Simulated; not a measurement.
```xyz
6
charge 0, multiplicity 1
C    -0.0041    0.0736    0.2318
C     0.6814   -0.2813   -1.0315
S    -1.0666   -0.6582   -0.9381
C     0.1548    0.5915    1.4036
H     1.3625   -1.1248   -0.9915
H     0.9660    0.5442   -1.6754
```

Work out the structure from the coordinates.

It has 6 atoms: 3 carbon, 2 hydrogen and 1 sulfur (C3H2S). The point group is Cs.

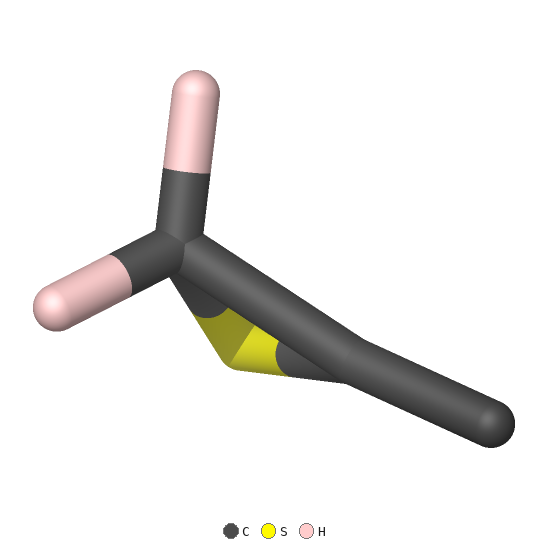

The picture comes from a calculation with the program.

A run of the wB97M-V/def2-TZVPP calculation behind this (6 atoms in its input) took 6.5 s of wall time on 2 threads of Arm Neoverse V2. The host was shared, and the program was a development build.
